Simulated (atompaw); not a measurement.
Zn, PAW, made with atompaw 4.2.0.5 (PBEsol, scalar-relativistic). Core [Ar], reference 3d10 4s2 4p0. Waves: 4s (bound): rc 2.15 bohr; 4s channel at 0.5 Ry: rc 3.00 bohr; 4p (bound, empty): rc 3.00 bohr; 4p channel at 2.1 Ry: rc 3.00 bohr; 3d (bound): rc 1.55 bohr; 3d channel at -0.05 Ry: rc 2.24 bohr. Local part: bessel scheme, radius 2.35 bohr. Core correction: smooth core density matched at 2.90 bohr. Augmentation charge: sinc compensation charge, radius 2.95 bohr; PAW radius 3.00 bohr; waves and projectors: custom polynom gramschmidtortho.

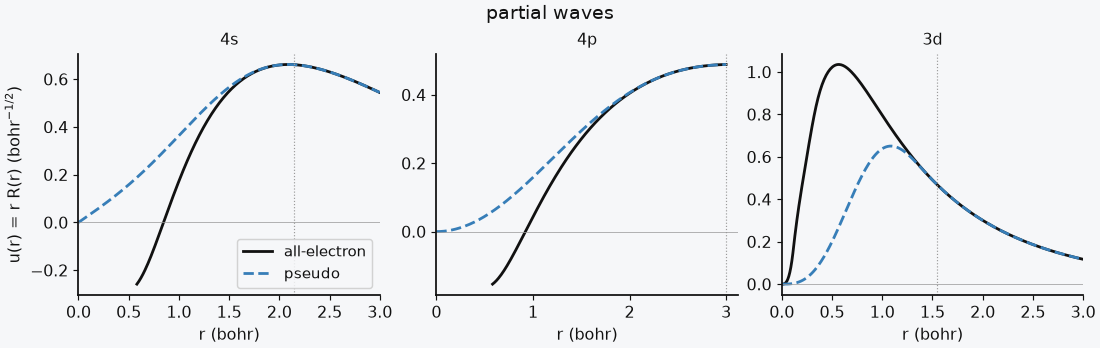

Partial waves u(r) = r R(r), all-electron (solid) and pseudo (dashed). Dotted lines mark the matching radii. The all-electron curves start outside the innermost oscillations, which aren't drawn.

Pseudo-waves: 4s has no node; 4p has no node; 3d has no node.

- Cutoffs needed: 60 Ry and 100 Ry (the cutoffs, on a coarse ladder, from which the occupation-weighted sum of valence levels, in a spherical-Bessel basis at the reference potential, stays within 10 and 1 mRy of its value at 400 Ry)
- Ghost test: no ghost state below the valence levels in the s, p, d, f channels (spherical-Bessel basis up to 400 Ry, 20 bohr box)
- Lowest eigenvalue of the overlap operator: 0.033 (s channel)
- Overlap eigenvalues printed by atompaw (projector basis): 0.0297, 0.28, 0.461, 1.27, 7.37, 1.59e+06
- Share of each valence orbital outside the PAW sphere: 4s 31 %, 4p 70 %, 3d 1 %

Run time: the atompaw run behind this took 7.2 s of wall time on one thread (processor not recorded).
